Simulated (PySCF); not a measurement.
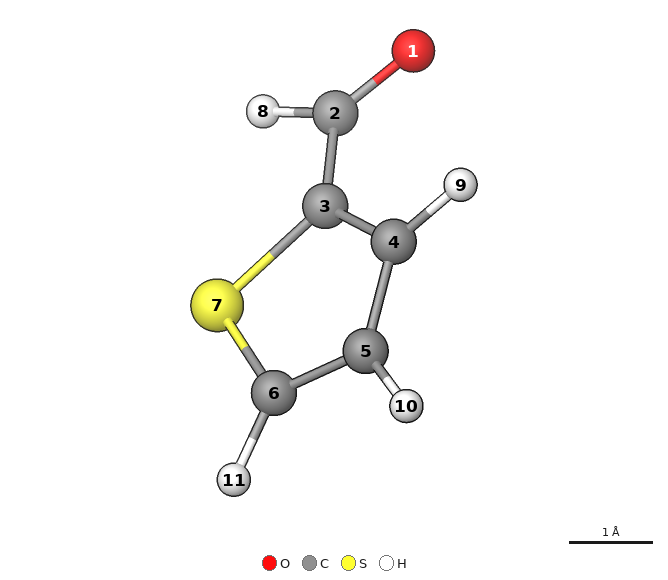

Geometry: a frame of a GFN2-xTB molecular-dynamics simulation, not a minimum.

Which atoms are bonded, and how long are the bonds?

| bond | length (Å) | order |
| --- | --- | --- |
| O1–C2 | 1.213 | double |
| C2–C3 | 1.440 | single |
| C2–H8 | 1.112 | single |
| C3–C4 | 1.358 | aromatic |
| C3–S7 | 1.819 | aromatic |
| C4–C5 | 1.425 | aromatic |
| C4–H9 | 1.136 | single |
| C5–C6 | 1.361 | aromatic |
| C5–H10 | 1.080 | single |
| C6–S7 | 1.705 | aromatic |
| C6–H11 | 1.164 | single |

The PBE0/pcSseg-1 NMR shielding run behind this (11 atoms in its input) took 37 s on one thread (processor not recorded).
